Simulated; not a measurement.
# Molecular dynamics, with input and output: BH$_{3}$O$_{2}$ (part 1 of 3)

BH$_{3}$O$_{2}$, computed with RKS LDA/def2-SVP.

It belongs to a series of runs on one base structure; here: dynamics from the start. Figures and captions count atoms from 1; the log counts them from 0 in places.

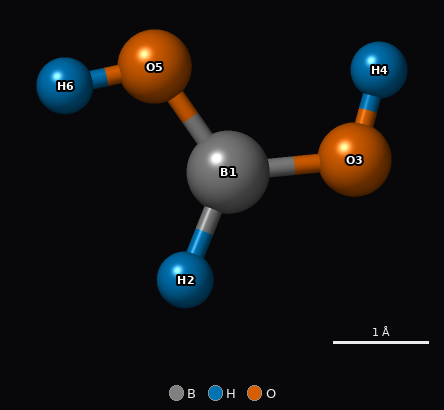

Figure 1. The structure as given in the input (ball-and-stick view, seen at a tilt; atoms are numbered from 1 in the order of the input).

Input
```yaml
crystal:
  periodic: [false, false, false]
  atoms:
    - { symbol: B, position_ang: [0.041796, -0.188372, 0.059363] }
    - { symbol: H, position_ang: [-0.16477, 0.176198, 1.207745] }
    - { symbol: O, position_ang: [1.32235, -0.244523, -0.357332] }
    - { symbol: H, position_ang: [1.37959, -0.548426, -1.285738] }
    - { symbol: O, position_ang: [-0.951611, -0.532993, -0.798553] }
    - { symbol: H, position_ang: [-1.837255, -0.460485, -0.401885] }
basis:
  gaussian: { orbitals: def2-SVP }
hamiltonian:
  xc: lda
md:
  timestep: 0.5
  n_steps: 150
  ensemble: nve
  temperature: 500.0
  initial_velocities: maxwell_boltzmann
  seed: 735181
```

Hardware: 1 thread of Arm Neoverse V2, 24 GiB of memory available, shared host.

Launched with:
```bash
dft run input.yaml --threads 1 --pin off --max-ram 2048MiB --backend cpu --events-out ev --progress --plain --runs-dir out
```

What the program printed
```
Engine: dft, aarch64-unknown-linux-gnu
Functional definition: SPW92
  exchange = slater_x
  correlation = pw_c
614 factors; their error is unknown
mean field evaluation 1: about -4773.5838 eV, gradient 6.4e1 eV
mean field evaluation 2: about -4755.4994 eV, gradient 1.2e2 eV
mean field evaluation 4: about -4780.8532 eV, gradient 4.6e0 eV
mean field evaluation 8: about -4780.8802 eV, gradient 7.5e-2 eV
mean field -4780.88017991 eV, -175.6941060147 hartree, gradient 3.8e-5 eV, S^2 0.000000; 0 other end points of the search recorded, 0 dependent functions left out
the calculation of the forces begins
reference -4780.88020503 eV, -175.6941069378 hartree; 12, 12 occupied and 45, 45 virtual orbitals, 614 factors
md step     0: t =     0.00 fs  T =   500.0 K  F+E_penalty+E_count = -4780.88017991 eV  E_kin = 0.258520 eV  conserved = -4780.62165991 eV  (23 SCF iters)
these checks for a lower state are left out or cut short: starts, cluster_reference, orbital_swaps, neighbouring_geometries, increment
614 factors; their error is unknown
mean field evaluation 16: about -4780.8864 eV, gradient 4.5e-3 eV
mean field -4780.87198521 eV, -175.6938048651 hartree, gradient 1.8e-5 eV, S^2 0.000000; 0 other end points of the search recorded, 0 dependent functions left out
the calculation of the forces begins
reference -4780.87201038 eV, -175.6938057902 hartree; 12, 12 occupied and 45, 45 virtual orbitals, 614 factors
md step     1: t =     0.50 fs  T =   484.6 K  F+E_penalty+E_count = -4780.87198521 eV  E_kin = 0.250573 eV  conserved = -4780.62141259 eV  (26 SCF iters)
[... from here on the SCF iterations and repeated set-up lines of each step are left out, up to the last step ...]
md step     2: t =     1.00 fs  T =   444.6 K  F+E_penalty+E_count = -4780.85077998 eV  E_kin = 0.229871 eV  conserved = -4780.62090895 eV  (27 SCF iters)
md step     3: t =     1.50 fs  T =   394.3 K  F+E_penalty+E_count = -4780.82427795 eV  E_kin = 0.203889 eV  conserved = -4780.62038934 eV  (26 SCF iters)
md step     4: t =     2.00 fs  T =   349.3 K  F+E_penalty+E_count = -4780.80062567 eV  E_kin = 0.180599 eV  conserved = -4780.62002642 eV  (26 SCF iters)
md step     5: t =     2.50 fs  T =   320.5 K  F+E_penalty+E_count = -4780.78560030 eV  E_kin = 0.165693 eV  conserved = -4780.61990699 eV  (27 SCF iters)
md step     6: t =     3.00 fs  T =   311.5 K  F+E_penalty+E_count = -4780.78113088 eV  E_kin = 0.161082 eV  conserved = -4780.62004893 eV  (26 SCF iters)
md step     7: t =     3.50 fs  T =   318.3 K  F+E_penalty+E_count = -4780.78496742 eV  E_kin = 0.164551 eV  conserved = -4780.62041661 eV  (27 SCF iters)
md step     8: t =     4.00 fs  T =   329.5 K  F+E_penalty+E_count = -4780.79129720 eV  E_kin = 0.170381 eV  conserved = -4780.62091607 eV  (27 SCF iters)
md step     9: t =     4.50 fs  T =   330.7 K  F+E_penalty+E_count = -4780.79236484 eV  E_kin = 0.170990 eV  conserved = -4780.62137508 eV  (28 SCF iters)
md step    10: t =     5.00 fs  T =   309.0 K  F+E_penalty+E_count = -4780.78131192 eV  E_kin = 0.159764 eV  conserved = -4780.62154819 eV  (27 SCF iters)
md step    11: t =     5.50 fs  T =   260.6 K  F+E_penalty+E_count = -4780.75597190 eV  E_kin = 0.134748 eV  conserved = -4780.62122370 eV  (26 SCF iters)
md step    12: t =     6.00 fs  T =   196.1 K  F+E_penalty+E_count = -4780.72185481 eV  E_kin = 0.101409 eV  conserved = -4780.62044614 eV  (27 SCF iters)
md step    13: t =     6.50 fs  T =   138.1 K  F+E_penalty+E_count = -4780.69108002 eV  E_kin = 0.071420 eV  conserved = -4780.61965981 eV  (27 SCF iters)
md step    14: t =     7.00 fs  T =   108.5 K  F+E_penalty+E_count = -4780.67555077 eV  E_kin = 0.056102 eV  conserved = -4780.61944890 eV  (27 SCF iters)
md step    15: t =     7.50 fs  T =   113.0 K  F+E_penalty+E_count = -4780.67842577 eV  E_kin = 0.058446 eV  conserved = -4780.61997929 eV  (27 SCF iters)
md step    16: t =     8.00 fs  T =   137.2 K  F+E_penalty+E_count = -4780.69173495 eV  E_kin = 0.070920 eV  conserved = -4780.62081475 eV  (28 SCF iters)
md step    17: t =     8.50 fs  T =   157.2 K  F+E_penalty+E_count = -4780.70266338 eV  E_kin = 0.081297 eV  conserved = -4780.62136611 eV  (25 SCF iters)
md step    18: t =     9.00 fs  T =   156.5 K  F+E_penalty+E_count = -4780.70230941 eV  E_kin = 0.080933 eV  conserved = -4780.62137611 eV  (27 SCF iters)
md step    19: t =     9.50 fs  T =   133.3 K  F+E_penalty+E_count = -4780.68988636 eV  E_kin = 0.068921 eV  conserved = -4780.62096505 eV  (28 SCF iters)
md step    20: t =    10.00 fs  T =    98.4 K  F+E_penalty+E_count = -4780.67126841 eV  E_kin = 0.050862 eV  conserved = -4780.62040625 eV  (27 SCF iters)
md step    21: t =    10.50 fs  T =    67.7 K  F+E_penalty+E_count = -4780.65492516 eV  E_kin = 0.034985 eV  conserved = -4780.61993975 eV  (27 SCF iters)
md step    22: t =    11.00 fs  T =    54.9 K  F+E_penalty+E_count = -4780.64811156 eV  E_kin = 0.028402 eV  conserved = -4780.61970908 eV  (27 SCF iters)
md step    23: t =    11.50 fs  T =    67.1 K  F+E_penalty+E_count = -4780.65446782 eV  E_kin = 0.034700 eV  conserved = -4780.61976765 eV  (27 SCF iters)
md step    24: t =    12.00 fs  T =   102.5 K  F+E_penalty+E_count = -4780.67307692 eV  E_kin = 0.052980 eV  conserved = -4780.62009701 eV  (27 SCF iters)
md step    25: t =    12.50 fs  T =   151.1 K  F+E_penalty+E_count = -4780.69875635 eV  E_kin = 0.078144 eV  conserved = -4780.62061221 eV  (27 SCF iters)
md step    26: t =    13.00 fs  T =   197.9 K  F+E_penalty+E_count = -4780.72349900 eV  E_kin = 0.102347 eV  conserved = -4780.62115214 eV  (27 SCF iters)
md step    27: t =    13.50 fs  T =   227.6 K  F+E_penalty+E_count = -4780.73913661 eV  E_kin = 0.117655 eV  conserved = -4780.62148120 eV  (28 SCF iters)
md step    28: t =    14.00 fs  T =   231.5 K  F+E_penalty+E_count = -4780.74104141 eV  E_kin = 0.119678 eV  conserved = -4780.62136368 eV  (27 SCF iters)
md step    29: t =    14.50 fs  T =   214.3 K  F+E_penalty+E_count = -4780.73156870 eV  E_kin = 0.110818 eV  conserved = -4780.62075034 eV  (27 SCF iters)
md step    30: t =    15.00 fs  T =   194.3 K  F+E_penalty+E_count = -4780.72043584 eV  E_kin = 0.100474 eV  conserved = -4780.61996163 eV  (27 SCF iters)
md step    31: t =    15.50 fs  T =   193.6 K  F+E_penalty+E_count = -4780.71965394 eV  E_kin = 0.100087 eV  conserved = -4780.61956737 eV  (27 SCF iters)
md step    32: t =    16.00 fs  T =   222.9 K  F+E_penalty+E_count = -4780.73512346 eV  E_kin = 0.115228 eV  conserved = -4780.61989587 eV  (27 SCF iters)
md step    33: t =    16.50 fs  T =   273.1 K  F+E_penalty+E_count = -4780.76191874 eV  E_kin = 0.141225 eV  conserved = -4780.62069333 eV  (27 SCF iters)
md step    34: t =    17.00 fs  T =   322.1 K  F+E_penalty+E_count = -4780.78793946 eV  E_kin = 0.166549 eV  conserved = -4780.62139053 eV  (28 SCF iters)
md step    35: t =    17.50 fs  T =   349.4 K  F+E_penalty+E_count = -4780.80226423 eV  E_kin = 0.180651 eV  conserved = -4780.62161336 eV  (27 SCF iters)
md step    36: t =    18.00 fs  T =   347.4 K  F+E_penalty+E_count = -4780.80096648 eV  E_kin = 0.179603 eV  conserved = -4780.62136330 eV  (24 SCF iters)
md step    37: t =    18.50 fs  T =   322.2 K  F+E_penalty+E_count = -4780.78745495 eV  E_kin = 0.166595 eV  conserved = -4780.62085962 eV  (28 SCF iters)
md step    38: t =    19.00 fs  T =   288.1 K  F+E_penalty+E_count = -4780.76932093 eV  E_kin = 0.148979 eV  conserved = -4780.62034210 eV  (27 SCF iters)
md step    39: t =    19.50 fs  T =   260.4 K  F+E_penalty+E_count = -4780.75460890 eV  E_kin = 0.134629 eV  conserved = -4780.61997998 eV  (28 SCF iters)
md step    40: t =    20.00 fs  T =   249.8 K  F+E_penalty+E_count = -4780.74903952 eV  E_kin = 0.129177 eV  conserved = -4780.61986278 eV  (28 SCF iters)
md step    41: t =    20.50 fs  T =   260.1 K  F+E_penalty+E_count = -4780.75448526 eV  E_kin = 0.134473 eV  conserved = -4780.62001224 eV  (27 SCF iters)
md step    42: t =    21.00 fs  T =   286.6 K  F+E_penalty+E_count = -4780.76858458 eV  E_kin = 0.148195 eV  conserved = -4780.62038940 eV  (28 SCF iters)
md step    43: t =    21.50 fs  T =   318.2 K  F+E_penalty+E_count = -4780.78539933 eV  E_kin = 0.164508 eV  conserved = -4780.62089174 eV  (28 SCF iters)
md step    44: t =    22.00 fs  T =   340.0 K  F+E_penalty+E_count = -4780.79713710 eV  E_kin = 0.175790 eV  conserved = -4780.62134696 eV  (27 SCF iters)
md step    45: t =    22.50 fs  T =   339.3 K  F+E_penalty+E_count = -4780.79695508 eV  E_kin = 0.175424 eV  conserved = -4780.62153104 eV  (27 SCF iters)
md step    46: t =    23.00 fs  T =   311.7 K  F+E_penalty+E_count = -4780.78242709 eV  E_kin = 0.161166 eV  conserved = -4780.62126123 eV  (28 SCF iters)
md step    47: t =    23.50 fs  T =   266.1 K  F+E_penalty+E_count = -4780.75814391 eV  E_kin = 0.137571 eV  conserved = -4780.62057280 eV  (27 SCF iters)
md step    48: t =    24.00 fs  T =   222.5 K  F+E_penalty+E_count = -4780.73486565 eV  E_kin = 0.115032 eV  conserved = -4780.61983330 eV  (27 SCF iters)
md step    49: t =    24.50 fs  T =   201.7 K  F+E_penalty+E_count = -4780.72384161 eV  E_kin = 0.104290 eV  conserved = -4780.61955155 eV  (27 SCF iters)
md step    50: t =    25.00 fs  T =   211.6 K  F+E_penalty+E_count = -4780.72932493 eV  E_kin = 0.109393 eV  conserved = -4780.61993152 eV  (27 SCF iters)
md step    51: t =    25.50 fs  T =   241.6 K  F+E_penalty+E_count = -4780.74561114 eV  E_kin = 0.124942 eV  conserved = -4780.62066872 eV  (27 SCF iters)
md step    52: t =    26.00 fs  T =   271.1 K  F+E_penalty+E_count = -4780.76142556 eV  E_kin = 0.140170 eV  conserved = -4780.62125537 eV  (27 SCF iters)
md step    53: t =    26.50 fs  T =   282.5 K  F+E_penalty+E_count = -4780.76744447 eV  E_kin = 0.146046 eV  conserved = -4780.62139894 eV  (26 SCF iters)
md step    54: t =    27.00 fs  T =   270.4 K  F+E_penalty+E_count = -4780.76092801 eV  E_kin = 0.139798 eV  conserved = -4780.62112969 eV  (23 SCF iters)
md step    55: t =    27.50 fs  T =   241.6 K  F+E_penalty+E_count = -4780.74558440 eV  E_kin = 0.124932 eV  conserved = -4780.62065194 eV  (26 SCF iters)
md step    56: t =    28.00 fs  T =   209.7 K  F+E_penalty+E_count = -4780.72859693 eV  E_kin = 0.108415 eV  conserved = -4780.62018167 eV  (27 SCF iters)
md step    57: t =    28.50 fs  T =   188.3 K  F+E_penalty+E_count = -4780.71725114 eV  E_kin = 0.097380 eV  conserved = -4780.61987138 eV  (27 SCF iters)
md step    58: t =    29.00 fs  T =   186.9 K  F+E_penalty+E_count = -4780.71643602 eV  E_kin = 0.096637 eV  conserved = -4780.61979936 eV  (26 SCF iters)
md step    59: t =    29.50 fs  T =   207.6 K  F+E_penalty+E_count = -4780.72731159 eV  E_kin = 0.107332 eV  conserved = -4780.61997918 eV  (26 SCF iters)
md step    60: t =    30.00 fs  T =   245.0 K  F+E_penalty+E_count = -4780.74705759 eV  E_kin = 0.126690 eV  conserved = -4780.62036772 eV  (26 SCF iters)
md step    61: t =    30.50 fs  T =   287.7 K  F+E_penalty+E_count = -4780.76959667 eV  E_kin = 0.148733 eV  conserved = -4780.62086330 eV  (26 SCF iters)
md step    62: t =    31.00 fs  T =   321.1 K  F+E_penalty+E_count = -4780.78729873 eV  E_kin = 0.166001 eV  conserved = -4780.62129813 eV  (26 SCF iters)
md step    63: t =    31.50 fs  T =   333.1 K  F+E_penalty+E_count = -4780.79369995 eV  E_kin = 0.172244 eV  conserved = -4780.62145561 eV  (26 SCF iters)
md step    64: t =    32.00 fs  T =   320.4 K  F+E_penalty+E_count = -4780.78682219 eV  E_kin = 0.165654 eV  conserved = -4780.62116830 eV  (26 SCF iters)
md step    65: t =    32.50 fs  T =   292.0 K  F+E_penalty+E_count = -4780.77149994 eV  E_kin = 0.151001 eV  conserved = -4780.62049874 eV  (28 SCF iters)
md step    66: t =    33.00 fs  T =   267.4 K  F+E_penalty+E_count = -4780.75810842 eV  E_kin = 0.138269 eV  conserved = -4780.61983973 eV  (27 SCF iters)
md step    67: t =    33.50 fs  T =   264.7 K  F+E_penalty+E_count = -4780.75656223 eV  E_kin = 0.136876 eV  conserved = -4780.61968586 eV  (27 SCF iters)
md step    68: t =    34.00 fs  T =   288.1 K  F+E_penalty+E_count = -4780.76912047 eV  E_kin = 0.148943 eV  conserved = -4780.62017732 eV  (28 SCF iters)
md step    69: t =    34.50 fs  T =   323.9 K  F+E_penalty+E_count = -4780.78840809 eV  E_kin = 0.167461 eV  conserved = -4780.62094697 eV  (27 SCF iters)
md step    70: t =    35.00 fs  T =   350.6 K  F+E_penalty+E_count = -4780.80273096 eV  E_kin = 0.181250 eV  conserved = -4780.62148085 eV  (27 SCF iters)
md step    71: t =    35.50 fs  T =   352.3 K  F+E_penalty+E_count = -4780.80369286 eV  E_kin = 0.182164 eV  conserved = -4780.62152918 eV  (26 SCF iters)
md step    72: t =    36.00 fs  T =   326.9 K  F+E_penalty+E_count = -4780.79017882 eV  E_kin = 0.169008 eV  conserved = -4780.62117084 eV  (24 SCF iters)
md step    73: t =    36.50 fs  T =   284.0 K  F+E_penalty+E_count = -4780.76745136 eV  E_kin = 0.146814 eV  conserved = -4780.62063702 eV  (27 SCF iters)
md step    74: t =    37.00 fs  T =   239.0 K  F+E_penalty+E_count = -4780.74371643 eV  E_kin = 0.123567 eV  conserved = -4780.62014956 eV  (27 SCF iters)
md step    75: t =    37.50 fs  T =   206.5 K  F+E_penalty+E_count = -4780.72662106 eV  E_kin = 0.106764 eV  conserved = -4780.61985659 eV  (27 SCF iters)
md step    76: t =    38.00 fs  T =   195.3 K  F+E_penalty+E_count = -4780.72080680 eV  E_kin = 0.100977 eV  conserved = -4780.61983005 eV  (27 SCF iters)
md step    77: t =    38.50 fs  T =   206.2 K  F+E_penalty+E_count = -4780.72668603 eV  E_kin = 0.106610 eV  conserved = -4780.62007622 eV  (27 SCF iters)
md step    78: t =    39.00 fs  T =   231.7 K  F+E_penalty+E_count = -4780.74034009 eV  E_kin = 0.119803 eV  conserved = -4780.62053733 eV  (27 SCF iters)
md step    79: t =    39.50 fs  T =   258.1 K  F+E_penalty+E_count = -4780.75452377 eV  E_kin = 0.133443 eV  conserved = -4780.62108039 eV  (26 SCF iters)
md step    80: t =    40.00 fs  T =   269.6 K  F+E_penalty+E_count = -4780.76090201 eV  E_kin = 0.139412 eV  conserved = -4780.62148956 eV  (27 SCF iters)
md step    81: t =    40.50 fs  T =   255.3 K  F+E_penalty+E_count = -4780.75351285 eV  E_kin = 0.132002 eV  conserved = -4780.62151075 eV  (27 SCF iters)
md step    82: t =    41.00 fs  T =   215.8 K  F+E_penalty+E_count = -4780.73259578 eV  E_kin = 0.111589 eV  conserved = -4780.62100683 eV  (27 SCF iters)
md step    83: t =    41.50 fs  T =   166.7 K  F+E_penalty+E_count = -4780.70635476 eV  E_kin = 0.086181 eV  conserved = -4780.62017339 eV  (27 SCF iters)
md step    84: t =    42.00 fs  T =   131.7 K  F+E_penalty+E_count = -4780.68766311 eV  E_kin = 0.068113 eV  conserved = -4780.61954969 eV  (27 SCF iters)
md step    85: t =    42.50 fs  T =   128.3 K  F+E_penalty+E_count = -4780.68595899 eV  E_kin = 0.066348 eV  conserved = -4780.61961112 eV  (27 SCF iters)
md step    86: t =    43.00 fs  T =   154.8 K  F+E_penalty+E_count = -4780.70033683 eV  E_kin = 0.080043 eV  conserved = -4780.62029409 eV  (27 SCF iters)
md step    87: t =    43.50 fs  T =   192.2 K  F+E_penalty+E_count = -4780.72044082 eV  E_kin = 0.099375 eV  conserved = -4780.62106621 eV  (28 SCF iters)
md step    88: t =    44.00 fs  T =   218.1 K  F+E_penalty+E_count = -4780.73420731 eV  E_kin = 0.112763 eV  conserved = -4780.62144467 eV  (28 SCF iters)
md step    89: t =    44.50 fs  T =   220.3 K  F+E_penalty+E_count = -4780.73521287 eV  E_kin = 0.113894 eV  conserved = -4780.62131910 eV  (28 SCF iters)
md step    90: t =    45.00 fs  T =   200.9 K  F+E_penalty+E_count = -4780.72473092 eV  E_kin = 0.103863 eV  conserved = -4780.62086805 eV  (24 SCF iters)
md step    91: t =    45.50 fs  T =   172.1 K  F+E_penalty+E_count = -4780.70930856 eV  E_kin = 0.088967 eV  conserved = -4780.62034133 eV  (27 SCF iters)
```

Run time: the LDA/def2-SVP dynamics run behind this (6 atoms in its input) took 77 s of wall time on one thread of Arm Neoverse V2. The machine was shared with other jobs. The program was a development build.
